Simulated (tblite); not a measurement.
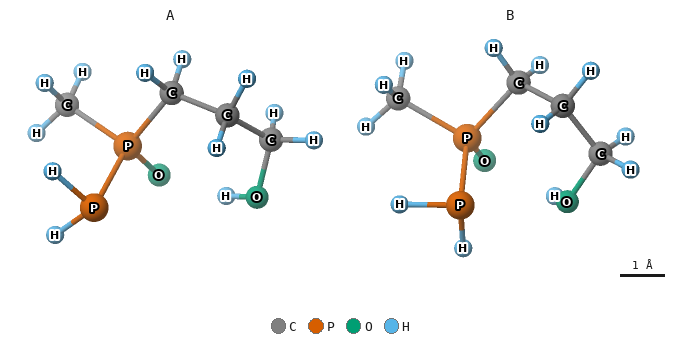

Two geometries of C4H12O2P2, drawn at one scale. One is the start of a relaxation, the other its converged end. Style: ball-and-stick. Shown at a tilt.

Computed with GFN2-xTB geometry optimisation, gas phase in tblite 0.8.0. 

Which of the two is the end point?

Answer. Structure B is the relaxed one. The atom that moves furthest after the best rigid fit is an H atom (1.61 Å). Largest moves by element: H 1.61 Å, O 0.74 Å, P 0.61 Å, C 0.52 Å. Near-neighbour distances that change, for instance: O–P 3.971 → 2.645 Å, C–P 1.805 → 1.860 Å, P–P 2.144 → 2.194 Å, H–O 0.985 → 0.969 Å. Among the angles between lasting bonds that change: P–P–H 97.3° → 90.6°, P–P–H 97.9° → 92.2°, H–P–H 95.7° → 92.1°. Groups turn about P–P by about 55°, C–P by about 40°. Over 176 geometry steps the energy falls by 38.1 kJ/mol.
